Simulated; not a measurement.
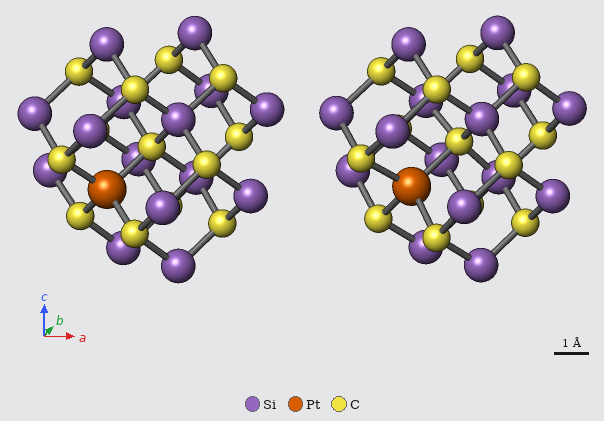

Two geometries of a defect cell of composition Si₃₁PtC₃₂, drawn at one scale. One is the start of a relaxation, the other its converged end. A ball-and-stick model of the atoms within 4.2 Å of the atom that moves most (axes of the cell of the calculation (origin shifted)), seen slightly off an axis.

All numbers below come from DFT, PBEsol, PAW, plane waves. Set-up: plane-wave cutoff 420 eV; k-point mesh 1 × 1 × 1; mesh shifted by (0.25, 0.25, 0.25); collinear spin; atoms relaxed in a fixed cell; force threshold 0.03 eV/Å; at most 80 steps.

Which of the two is the end point?

Answer. The right one is the relaxed one. The atom that moves furthest is a C atom (0.24 Å along [1 1 1]). By element the largest moves are C 0.24 Å, Pt 0.12 Å, Si 0.09 Å. The lattice vectors keep their values. Among the contacts that change: C–Pt 1.861 → 2.043 Å, C–Pt 1.885 → 2.042 Å, C–Pt 1.900 → 2.021 Å, C–Si 1.963 → 1.883 Å. Bond angles that change, for instance: Si–C–Pt 110.3° → 102.9°, C–Pt–C 110.7° → 104.4°, Si–C–Pt 109.0° → 103.1°. The energy falls by 2.152 eV per cell of the calculation in 8 geometry steps. Largest force component: 3.4 eV/Å at the start, 0.017 eV/Å at the end. The program noted that the starting moments weren't kept. The run may lie on a higher electronic state than the lowest, so the end point isn't shown to be the ground-state structure.

The PBEsol relaxation behind this (64 atoms in its input) needed 2.5 min (wall time) on 7 threads of Arm Neoverse V2. The command was `dft run in.yaml --threads 7 --pin off --max-ram 13300MiB --runs-dir r --events-out ev --progress --plain`. The host was shared with other jobs. The program was a development build.
